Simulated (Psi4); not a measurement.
Excited-state calculation, with input and output: AlNH2Cl

System: AlNH2Cl, multiplicity 2, SMILES [NH2][Al][Cl].
Method: TDA (KT2)/6-31++G**, UKS (Psi4 1.11).

The geometry comes from this level: PBE0-D4/def2-TZVP.

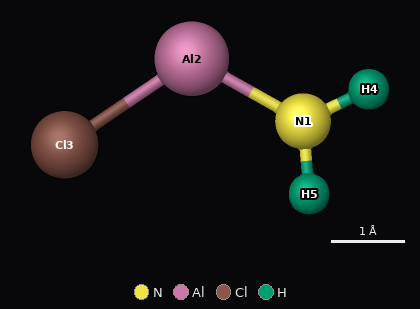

*The structure as given in the input (ball-and-stick view, seen on its broad side; atoms are numbered from 1 in the order of the input). Sticks mark near contacts.*

The input (job.py):
```python
import psi4

psi4.set_memory('1600 MB')
psi4.set_num_threads(1)
psi4.core.set_output_file('run.log', False)

m = psi4.geometry("""
0 2
N     -0.549400     0.461700    -0.232000
Al     0.402600    -0.291600     1.049100
Cl     1.907000    -1.649700     0.440800
H     -1.293600     1.123300    -0.083500
H     -0.416600     0.282700    -1.215900
symmetry c1
no_reorient
no_com
""")

psi4.set_options(dict(basis='6-31++G**', reference='uks', tdscf_states=8, tdscf_tda=True))

result = psi4.energy("td-kt2", molecule=m)
print(f'total energy {result:.8f} hartree = {result * 27.211386:.5f} eV')
```

Machine: 1 thread of Intel Xeon @ 2.60GHz (Ice Lake), 24 GiB of memory available, shared host.

Launch command:
```bash
python job.py
```

Log:
```
=> Loading Basis Set <=

    Name: 6-31++G**
    Role: ORBITAL
    Keyword: BASIS

         ---------------------------------------------------------
                                   SCF
                              UKS Reference
                        1 Threads,   1525 MiB Core
         ---------------------------------------------------------

  ==> Geometry <==

    Molecular point group: c1
    Full point group: C1

    Geometry (in Angstrom), charge = 0, multiplicity = 2:

       Center              X                  Y                   Z               Mass
    ------------   -----------------  -----------------  -----------------  -----------------
         N           -0.549400000000     0.461700000000    -0.232000000000    14.003074004430
         AL           0.402600000000    -0.291600000000     1.049100000000    26.981538530000
         CL           1.907000000000    -1.649700000000     0.440800000000    34.968852682000
         H           -1.293600000000     1.123300000000    -0.083500000000     1.007825032230
         H           -0.416600000000     0.282700000000    -1.215900000000     1.007825032230

  Running in c1 symmetry.

  Rotational constants: A =      0.69567  B =      0.06638  C =      0.06060 [cm^-1]
  Rotational constants: A =  20855.58596  B =   1990.15011  C =   1816.78978 [MHz]
  Nuclear repulsion =  119.524169334353630

  Charge       = 0
  Multiplicity = 2
  Electrons    = 39
  Nalpha       = 20
  Nbeta        = 19

  ==> Algorithm <==

  SCF Algorithm Type is DF.
  DIIS enabled.
  MOM disabled.
  Fractional occupation disabled.
  Guess Type is SAD.
  Energy threshold   = 1.00e-06
  Density threshold  = 1.00e-06
  Integral threshold = 1.00e-12

  ==> Primary Basis <==

  Basis Set: 6-31++G**
    Blend: 6-31++G**
    Number of shells: 36
    Number of basis functions: 77
    Number of Cartesian functions: 77
    Spherical Harmonics?: false
    Max angular momentum: 2

  ==> DFT Potential <==

   => LibXC <=

    Version 7.1.2

   => Composite Functional: KT2 <=

    KT2 GGA Exchange-Correlation Functional

    Deriv               =              1
    GGA                 =           TRUE
    Meta                =          FALSE

    Exchange Hybrid     =          FALSE
    MP2 Hybrid          =          FALSE

   => Exchange Functionals <=

    0.0717   Slater exchange
    1.0000   Exchange part of Keal and Tozer version 1

   => Correlation Functionals <=

    0.5767   Vosko, Wilk & Nusair (VWN5)

   => LibXC Density Thresholds  <==

    XC_GGA_XC_KT2:  1.00E-15

   => Molecular Quadrature <=

    Radial Scheme          =       TREUTLER
    Pruning Scheme         =           NONE
    Nuclear Scheme         =       TREUTLER

    Blocking Scheme        =         OCTREE
    BS radius alpha        =              1
    Pruning alpha          =              1
    Radial Points          =             75
    Spherical Points       =            302
    Total Points           =         109647
    Total Blocks           =            890
    Max Points             =            255
    Max Functions          =             76
    Weights Tolerance      =       1.00E-15

   => Loading Basis Set <=

    Name: (6-31++G** AUX)
    Role: JKFIT
    Keyword: DF_BASIS_SCF

  ==> Integral Setup <==

  DFHelper Memory: AOs need 0.023 GiB; user supplied 0.912 GiB.
  SCF_SUBTYPE=INCORE selected. In-core MEM_DF algorithm will be used.
  Using in-core AOs.

  ==> MemDFJK: Density-Fitted J/K Matrices <==

    J tasked:                   Yes
    K tasked:                    No
    wK tasked:                   No
    Memory [MiB]:               933
    Algorithm:                 Core
    Schwarz Cutoff:           1E-12
    Mask sparsity (%):       1.8553
    Fitting Condition:        1E-10

   => Auxiliary Basis Set <=

  Basis Set: (6-31++G** AUX)
    Blend: AUG-CC-PVDZ-JKFIT
    Number of shells: 132
    Number of basis functions: 471
    Number of Cartesian functions: 471
    Spherical Harmonics?: false
    Max angular momentum: 3

  Cached 100.0% of DFT collocation blocks in 0.206 [GiB].

  Minimum eigenvalue in the overlap matrix is 1.5558218598E-03.
  Reciprocal condition number of the overlap matrix is 1.7586345994E-04.
    Using symmetric orthogonalization.

  ==> Pre-Iterations <==

  SCF Guess: Superposition of Atomic Densities via on-the-fly atomic UHF (no occupation information).

   -------------------------
    Irrep   Nso     Nmo
   -------------------------
     A         77      77
   -------------------------
    Total      77      77
   -------------------------

  ==> Iterations <==

                           Total Energy        Delta E     RMS |[F,P]|

   @DF-UKS iter SAD:  -764.65574224232068   -7.64656e+02   0.00000e+00
   @DF-UKS iter   1:  -764.63598598333033    1.97563e-02   1.36576e-02 DIIS/ADIIS
   @DF-UKS iter   2:  -762.36163123836070    2.27435e+00   2.35139e-02 DIIS/ADIIS
   @DF-UKS iter   3:  -765.10060155498786   -2.73897e+00   3.21906e-03 DIIS/ADIIS
   @DF-UKS iter   4:  -765.13644334496280   -3.58418e-02   2.34205e-03 DIIS/ADIIS
   @DF-UKS iter   5:  -765.15632135319800   -1.98780e-02   5.04744e-04 DIIS/ADIIS
   @DF-UKS iter   6:  -765.15728029411218   -9.58941e-04   2.03086e-04 DIIS/ADIIS
   @DF-UKS iter   7:  -765.15745008810109   -1.69794e-04   2.58058e-05 DIIS
   @DF-UKS iter   8:  -765.15745288011453   -2.79201e-06   9.02635e-06 DIIS
   @DF-UKS iter   9:  -765.15745322693101   -3.46816e-07   2.17801e-06 DIIS
   @DF-UKS iter  10:  -765.15745327129946   -4.43684e-08   7.40279e-07 DIIS
  Energy and wave function converged.

  ==> Post-Iterations <==

   Electrons on quadrature grid:
      Nalpha   =   20.0000014428 ; deviation = 1.443e-06
      Nbeta    =   19.0000014898 ; deviation = 1.490e-06
      Ntotal   =   39.0000029326 ; deviation = 2.933e-06

   @Spin Contamination Metric:   3.876083408E-03
   @S^2 Expected:                7.500000000E-01
   @S^2 Observed:                7.538760834E-01
   @S   Expected:                5.000000000E-01
   @S   Observed:                5.000000000E-01

    Orbital Energies [Eh]
    ---------------------

    Alpha Occupied:

       1A   -101.565217     2A    -56.115429     3A    -14.383285
       4A     -9.348371     5A     -7.122576     6A     -7.117936
       7A     -7.117611     8A     -4.075666     9A     -2.638743
      10A     -2.637657    11A     -2.634568    12A     -0.790046
      13A     -0.743329    14A     -0.451295    15A     -0.415142
      16A     -0.348269    17A     -0.294834    18A     -0.291102
      19A     -0.240619    20A     -0.197082

    Alpha Virtual:

      21A     -0.068990    22A     -0.026263    23A     -0.014099
      24A      0.016736    25A      0.028452    26A      0.034723
      27A      0.041799    28A      0.072791    29A      0.077699
      30A      0.084919    31A      0.098283    32A      0.107262
      33A      0.124972    34A      0.131134    35A      0.153759
      36A      0.169180    37A      0.180297    38A      0.198697
      39A      0.229595    40A      0.264839    41A      0.270034
      42A      0.280504    43A      0.328727    44A      0.380377
      45A      0.445542    46A      0.473998    47A      0.497989
      48A      0.609253    49A      0.626837    50A      0.630645
      51A      0.687994    52A      0.733327    53A      0.813665
      54A      0.819563    55A      0.834141    56A      0.868412
      57A      0.894149    58A      0.896006    59A      0.921745
      60A      0.976473    61A      1.086218    62A      1.207734
      63A      1.231289    64A      1.391034    65A      1.661376
      66A      1.997264    67A      2.008994    68A      2.108003
      69A      2.192184    70A      2.359592    71A      2.451075
      72A      2.513100    73A      2.845168    74A      3.210949
      75A      3.334816    76A      3.914669    77A      4.221795

    Beta Occupied:

       1A   -101.564770     2A    -56.114017     3A    -14.382676
       4A     -9.348021     5A     -7.121108     6A     -7.117771
       7A     -7.117145     8A     -4.072610     9A     -2.635532
      10A     -2.633202    11A     -2.630455    12A     -0.787839
      13A     -0.738910    14A     -0.449062    15A     -0.403341
      16A     -0.340145    17A     -0.291844    18A     -0.286738
      19A     -0.238625

    Beta Virtual:

      20A     -0.125665    21A     -0.031715    22A     -0.016469
      23A      0.005598    24A      0.030523    25A      0.037464
      26A      0.048491    27A      0.050020    28A      0.080954
      29A      0.091018    30A      0.093096    31A      0.101466
      32A      0.112430    33A      0.130986    34A      0.136908
      35A      0.160340    36A      0.173537    37A      0.186684
      38A      0.222639    39A      0.236609    40A      0.284078
      41A      0.289572    42A      0.316685    43A      0.349784
      44A      0.422265    45A      0.491074    46A      0.494199
      47A      0.538259    48A      0.612372    49A      0.632029
      50A      0.654324    51A      0.696001    52A      0.747837
      53A      0.815671    54A      0.822384    55A      0.840249
      56A      0.870811    57A      0.902571    58A      0.905921
      59A      0.931585    60A      0.981297    61A      1.095466
      62A      1.214548    63A      1.239094    64A      1.391479
      65A      1.666558    66A      2.008788    67A      2.028344
      68A      2.110313    69A      2.200445    70A      2.364761
      71A      2.452486    72A      2.514651    73A      2.848787
      74A      3.213105    75A      3.337557    76A      3.919965
      77A      4.225030

    Final Occupation by Irrep:
              A
    DOCC [    19 ]
    SOCC [     1 ]
    NA   [    20 ]
    NB   [    19 ]

  @DF-UKS Final Energy:  -765.15745327129946

   => Energetics <=

    Nuclear Repulsion Energy =            119.5241693343536298
    One-Electron Energy =               -1287.0260361975697379
    Two-Electron Energy =                 463.5890522051735161
    DFT Exchange-Correlation Energy =     -61.2446386132569316
    Empirical Dispersion Energy =           0.0000000000000000
    VV10 Nonlocal Energy =                  0.0000000000000000
    Total Energy =                       -765.1574532712994596

  UHF NO Occupations:
  HONO-2 :   18  A 1.9997107
  HONO-1 :   19  A 1.9985597
  HONO-0 :   20  A 1.0000000
  LUNO+0 :   21  A 0.0014403
  LUNO+1 :   22  A 0.0002893
  LUNO+2 :   23  A 0.0001579
  LUNO+3 :   24  A 0.0000191

Computation Completed

Properties will be evaluated at   0.000000,   0.000000,   0.000000 [a0]

Properties computed using the SCF density matrix

 Multipole Moments:

 ------------------------------------------------------------------------------------
     Multipole            Electronic (a.u.)      Nuclear  (a.u.)        Total (a.u.)
 ------------------------------------------------------------------------------------

 L = 1.  Multiply by 2.5417464519 to convert [e a0] to [Debye]
 Dipole X            :        -61.3858550           60.6541615           -0.7316935
 Dipole Y            :         52.0383832          -51.3963932            0.6419900
 Dipole Z            :        -34.4016817           34.4090782            0.0073965
 Magnitude           :                                                    0.9734378

 ------------------------------------------------------------------------------------

	total time  =          5 seconds =       0.08 minutes

******************************************************************************************
**********                               WARNING                                **********
**********       The names of excited state variables changed between 1.5       **********
**********     and 1.6. For a quick solution, remove the symmetry specifier     **********
**********   from the variable name. For full details, see 'Notes on Psivars'   **********
**********                        in the documentation.                         **********
******************************************************************************************

         ---------------------------------------------------------
                         TDSCF excitation energies
         ---------------------------------------------------------

  ==> Options <==

     Residual threshold  : 1.0000e-04
     Initial guess       : denominators
     Reference           : UHF
     Solver type         : TDA (Davidson)

  ==> Requested Excitations <==

      8 singlet states with A symmetry

  ==> Seeking the lowest 8 singlet states with A symmetry

                         Generalized Davidson Solver

  ==> Options <==

    Max number of iterations        = 60
    Eigenvector tolerance           = 1.0000e-04
    Max number of expansion vectors = 1600

  => Iterations <=
                           Max[D[value]]     Max[|R|]   # vectors
  DavidsonSolver iter   1:   2.09603e-01  4.72988e-02     32
  DavidsonSolver iter   2:   3.48970e-03  1.42467e-02     40
  DavidsonSolver iter   3:   2.89871e-04  3.58835e-03     48
  DavidsonSolver iter   4:   1.38382e-05  5.81847e-04     56
  DavidsonSolver iter   5:   3.52185e-07  5.54810e-05     59      Converged

******************************************************************************************
**********                               WARNING                                **********
**********  Length-gauge rotatory strengths are **NOT** gauge-origin invariant  **********
******************************************************************************************

                                    Excitation Energy         Total Energy        Oscillator Strength             Rotatory Strength
     #   Sym: GS->ES (Trans)        au              eV              au          au (length)    au (velocity)    au (length)    au (velocity)
    ---- -------------------- --------------- --------------- --------------- --------------- --------------- --------------- ---------------
     1        A->A (1 A)       0.10921         2.97177        -765.04824       0.0003          0.0014         -0.0000         -0.0000
     2        A->A (1 A)       0.13694         3.72631        -765.02051       0.0758          0.0099         -0.0000         -0.0000
     3        A->A (1 A)       0.15982         4.34904        -764.99763       0.0055          0.0012          0.0000         -0.0000
     4        A->A (1 A)       0.16556         4.50518        -764.99189       0.0227          0.0063         -0.0000         -0.0000
     5        A->A (1 A)       0.16599         4.51687        -764.99146       0.0002          0.0031          0.0000          0.0000
     6        A->A (1 A)       0.17404         4.73581        -764.98342       0.0814          0.0441          0.0000          0.0000
     7        A->A (1 A)       0.18558         5.04984        -764.97188       0.1493          0.1113          0.0000          0.0000
     8        A->A (1 A)       0.20865         5.67765        -764.94880       0.0096          0.0066          0.0000          0.0000

Contributing excitations
Only contributions with abs(coeff) > 1.00e-01 will be printed:

Excited State    1 (1 A):   0.10921 au   417.21 nm f = 0.0003
Alpha orbitals:
  Sums of squares: Xssq =  4.991454e-02
     20a (a) ->  21a (a)   -0.217303 ( 4.722%)
Beta orbitals:
  Sums of squares: Xssq =  9.500855e-01
     19a (b) ->  20a (b)   -0.973594 (94.789%)

Excited State    2 (1 A):   0.13694 au   332.73 nm f = 0.0758
Alpha orbitals:
  Sums of squares: Xssq =  9.069674e-01
     20a (a) ->  21a (a)    0.949289 (90.115%)
Beta orbitals:
  Sums of squares: Xssq =  9.303256e-02
     17a (b) ->  20a (b)    0.194073 ( 3.766%)
     19a (b) ->  20a (b)   -0.217927 ( 4.749%)

Excited State    3 (1 A):   0.15982 au   285.08 nm f = 0.0055
Alpha orbitals:
  Sums of squares: Xssq =  4.281607e-02
     19a (a) ->  21a (a)   -0.110473 ( 1.220%)
     20a (a) ->  22a (a)   -0.116805 ( 1.364%)
Beta orbitals:
  Sums of squares: Xssq =  9.571839e-01
     18a (b) ->  20a (b)    0.976337 (95.323%)

Excited State    4 (1 A):   0.16556 au   275.20 nm f = 0.0227
Alpha orbitals:
  Sums of squares: Xssq =  4.535305e-02
     20a (a) ->  21a (a)    0.191761 ( 3.677%)
Beta orbitals:
  Sums of squares: Xssq =  9.546470e-01
     17a (b) ->  20a (b)   -0.976931 (95.439%)

Excited State    5 (1 A):   0.16599 au   274.49 nm f = 0.0002
Alpha orbitals:
  Sums of squares: Xssq =  8.329971e-01
     19a (a) ->  21a (a)    0.815057 (66.432%)
     20a (a) ->  22a (a)   -0.406274 (16.506%)
Beta orbitals:
  Sums of squares: Xssq =  1.670029e-01
     19a (b) ->  21a (b)   -0.381712 (14.570%)

Excited State    6 (1 A):   0.17404 au   261.80 nm f = 0.0814
Alpha orbitals:
  Sums of squares: Xssq =  8.888038e-01
     19a (a) ->  21a (a)   -0.287902 ( 8.289%)
     20a (a) ->  22a (a)   -0.894049 (79.932%)
Beta orbitals:
  Sums of squares: Xssq =  1.111962e-01
     18a (b) ->  20a (b)   -0.157603 ( 2.484%)
     19a (b) ->  21a (b)    0.278631 ( 7.763%)

Excited State    7 (1 A):   0.18558 au   245.52 nm f = 0.1493
Alpha orbitals:
  Sums of squares: Xssq =  9.792136e-01
     20a (a) ->  23a (a)    0.979102 (95.864%)
Beta orbitals:
  Sums of squares: Xssq =  2.078637e-02

Excited State    8 (1 A):   0.20865 au   218.37 nm f = 0.0096
Alpha orbitals:
  Sums of squares: Xssq =  7.655300e-01
     19a (a) ->  22a (a)    0.872068 (76.050%)
Beta orbitals:
  Sums of squares: Xssq =  2.344700e-01
     19a (b) ->  22a (b)   -0.478382 (22.885%)

******************************************************************************************
**********                               WARNING                                **********
**********       The names of excited state variables changed between 1.5       **********
**********     and 1.6. For a quick solution, remove the symmetry specifier     **********
**********   from the variable name. For full details, see 'Notes on Psivars'   **********
**********                        in the documentation.                         **********
******************************************************************************************
```

Standard output:
```
total energy -765.15745327 hartree = -20820.99481 eV
```

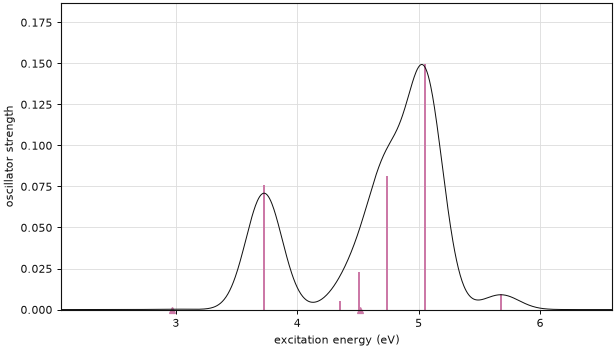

*Computed excitations as sticks (degenerate states added up, dark ones marked on the axis), with a Gaussian envelope of 0.35 eV full width at half maximum, scaled to the tallest.*

Of the 8 states the lowest lies at 2.97 eV (f = 0.000); the strongest line is at 5.05 eV, or 246 nm (f = 0.149).

Key numbers:

- outcome: converged
- total energy: −765.157453 hartree
- basis functions: 77
- ⟨S²⟩: 0.754
- dipole moment: 2.47 D
- lowest excitation: 2.97 eV
- wall time: 25 s
- peak memory: 0.47 GiB
